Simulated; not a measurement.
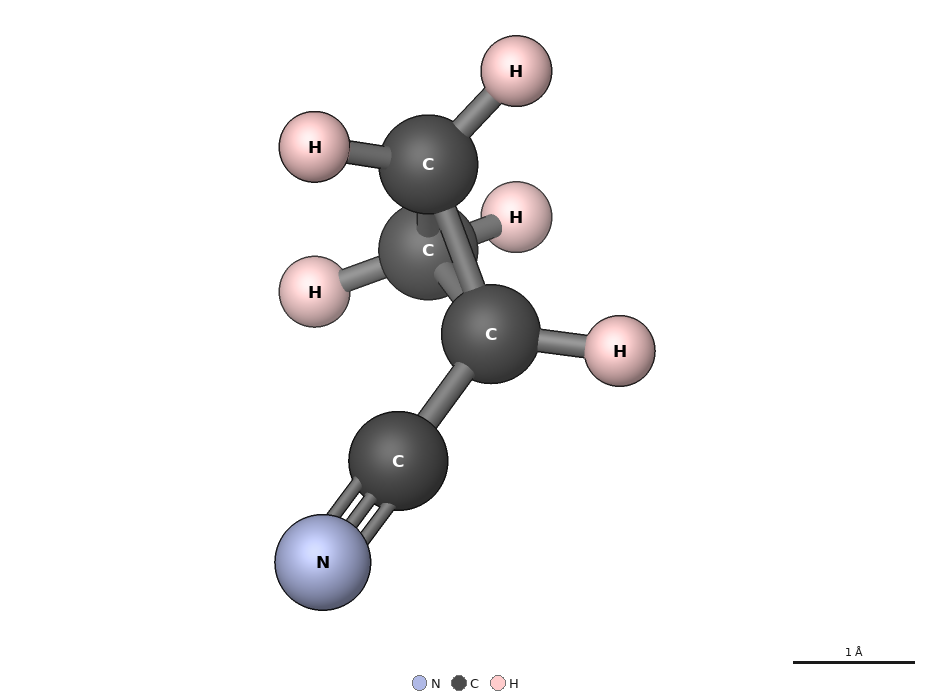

Starting geometry of the run.

Input file:

```yaml
crystal:
  periodic: [false, false, false]
  atoms:
    - {symbol: N, position_ang: [-0.826282, -1.595389, 2.142445]}
    - {symbol: C, position_ang: [-0.237982, -1.023168, 1.335331]}
    - {symbol: C, position_ang: [0.483005, -0.307599, 0.327775]}
    - {symbol: C, position_ang: [-0.146205, -0.124004, -1.030957]}
    - {symbol: C, position_ang: [-0.024313, 1.042018, -0.115991]}
    - {symbol: H, position_ang: [1.556234, -0.449533, 0.365776]}
    - {symbol: H, position_ang: [0.518140, -0.189120, -1.882530]}
    - {symbol: H, position_ang: [-1.126756, -0.556281, -1.178809]}
    - {symbol: H, position_ang: [-0.921207, 1.409928, 0.364031]}
    - {symbol: H, position_ang: [0.725367, 1.793147, -0.327081]}
basis:
  gaussian: {orbitals: "6-31G*"}
hamiltonian: {xc: {name: PBE}}
md: {timestep: 1 fs, n_steps: 20, ensemble: nve, temperature: 700, initial_velocities: maxwell_boltzmann, seed: 947}
```

Command:

```sh
dft run in.yaml --threads 2 --pin off --events-out ev --progress --plain --max-ram 22528MiB --backend cpu
```

What the program printed (its end):

```
mean field -5710.39041509 eV, -209.8529771128 hartree, gradient 2.4e-5 eV, S^2 0.000000; 1 other end points of the search recorded, 0 dependent functions left out
the calculation of the forces begins
reference -5710.39043530 eV, -209.8529778555 hartree; 18, 18 occupied and 67, 67 virtual orbitals, 1052 factors
md step    20: t =    20.00 fs  T =   417.4 K  F+E_penalty+E_count = -5710.39041509 eV  E_kin = 0.431600 eV  conserved = -5709.95881546 eV  (50 SCF iters)
Total energy: -5710.39043530 eV, -209.8529778555 hartree
Atom 0 at    -0.828714    -1.604368     2.183670 Å, force     0.642455     0.620582    -1.495331 eV/Å
Atom 1 at    -0.266569    -1.054254     1.288294 Å, force    -0.259479    -0.527523     2.018165 eV/Å
Atom 2 at     0.500978    -0.283082     0.351051 Å, force     0.013623    -0.275782    -1.089337 eV/Å
Atom 3 at    -0.143297    -0.129738    -1.042087 Å, force     0.319789     1.257957     1.938787 eV/Å
Atom 4 at    -0.018497     1.056841    -0.113689 Å, force    -0.317609    -0.351609    -0.562615 eV/Å
Atom 5 at     1.584848    -0.429173     0.286203 Å, force    -0.013396    -0.126966     0.531922 eV/Å
Atom 6 at     0.416786    -0.199970    -1.912459 Å, force     1.867394     0.115509    -1.588985 eV/Å
Atom 7 at    -1.029312    -0.640623    -1.212390 Å, force    -2.341484    -0.771424     0.159209 eV/Å
Atom 8 at    -0.847849     1.549115     0.356089 Å, force    -0.985430    -0.281068     0.433267 eV/Å
Atom 9 at     0.683619     1.823535    -0.360585 Å, force     1.074137     0.340324    -0.345084 eV/Å
Dipole moment:     0.350621     0.453328    -0.647412 e Å
```

The run converged.

Timing: the calculation behind this (10 atoms in its input) needed 48 s of wall time on 2 threads of AMD EPYC 7R13. The host was shared, and the program was a development build.
